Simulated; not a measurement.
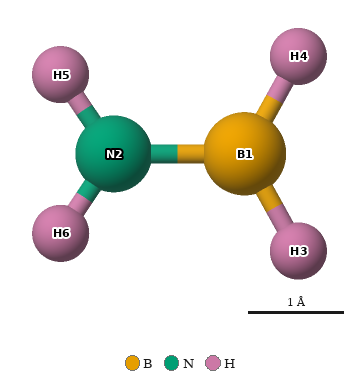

Fig. 1: The input geometry (ball-and-stick view, seen on its broad side; atoms are numbered from 1 in the order of the input). Bond lengths as drawn: B–H 1.17 Å, B–N 1.38 Å and H–N 1.01 Å.

# BNH₄: single-point calculation

- system: BNH₄
- method: RPA (PBE)/aug-cc-pVDZ, RKS

Input
```yaml
crystal:
  periodic: [false, false, false]
  atoms:
    - symbol: B
      position_ang: [-0.742550, -1.343890, -0.301700]
    - symbol: N
      position_ang: [-0.781800, 0.022720, -0.138170]
    - symbol: H
      position_ang: [-0.408810, -2.013640, 0.599910]
    - symbol: H
      position_ang: [-1.039330, -1.799580, -1.339320]
    - symbol: H
      position_ang: [-1.057140, 0.665540, -0.862130]
    - symbol: H
      position_ang: [-0.540400, 0.489880, 0.720040]
basis:
  gaussian:
    orbitals: aug-cc-pVDZ
hamiltonian:
  xc: pbe
correlation:
  method: rpa
  frozen_orbitals: {B: 1, H: 0, "N": 1}
```

Launched with:
```bash
dft run input.yaml --threads 1 --pin off --max-ram 2610MiB --events-out events.jsonl --progress --plain --runs-dir runs
```

The program's output
```
Functional definition: PBE
  name "PBE"
  parameter kappa = 0.804
  parameter beta = 0.06672455060314922
  exchange = pbe_x(kappa = kappa, mu = beta*pi^2/3)
  correlation = pbe_c(beta = beta)
792 factors; integrals over basis functions are off by at most 6.4e-4 eV
mean field evaluation 1: about -2219.9922 eV, gradient 6.5e1 eV
mean field evaluation 2: about -2219.9861 eV, gradient 6.5e1 eV
mean field evaluation 4: about -2228.5270 eV, gradient 1.6e1 eV
mean field evaluation 8: about -2229.2797 eV, gradient 1.2e-1 eV
mean field evaluation 16: about -2202.8280 eV, gradient 1.9e1 eV
mean field -2229.27978397 eV, -81.9245210006 hartree, gradient 8.2e-6 eV, S^2 0.000000; 0 other end points of the search recorded, 0 dependent functions left out
2 core orbitals not correlated: weight in the atoms' cores, before any rotation towards them, 1.000 or more for the frozen orbitals, at most 0.000 for the correlated occupied ones
reference -2217.41300443 eV, -81.4884248964 hartree; 6, 6 occupied and 74, 74 virtual orbitals, 792 factors
Total energy: -2230.24581494 eV, -81.9600219841 hartree
```

Summary

| quantity | value |
| --- | --- |
| outcome | converged |
| total energy | −81.960022 hartree |
| SCF energy | −81.924523 hartree |
| correlation energy | −0.471597 hartree |
| basis functions | 82 |
| SCF solution under orbital rotations | stable |
| hardware | 1 thread of Intel Xeon @ 2.70GHz, 189 GiB of memory available, shared host |
| wall time | 2.4 s |
| peak memory | 0.13 GiB |
